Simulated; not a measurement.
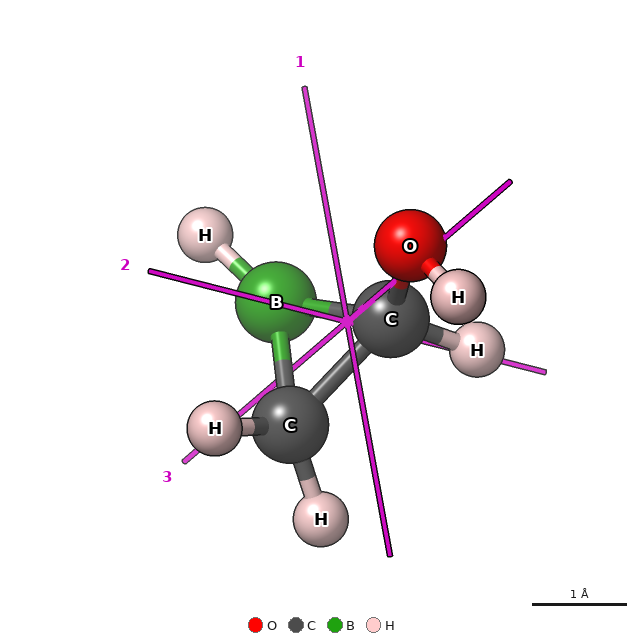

The three principal axes of inertia are drawn and numbered. Distant atoms are faded towards the background colour. The computed structure is the end point of a PBE-D4/def2-SVP optimisation. No frequency run is at hand to confirm it as a minimum. Masses are those of the most abundant isotopes; constants are for the rigid equilibrium geometry.

**Which line is the a axis (least moment of inertia), which b and which c?**

a is line 3, b is line 1, c is line 2; the moments are 28.4, 75.3, 88.7 u Å².

**Classify the rotor and give the rotational constants (cm⁻¹).**

An asymmetric top (C1): A = 0.593, B = 0.224, C = 0.190 cm⁻¹. Ray's parameter κ is −0.83, nearer the prolate limit.

The calculation behind this (9 atoms in its input) took 16 s (wall time) on 2 threads of Arm Neoverse V1. The host was shared, so the time is rough. The program was a development build.
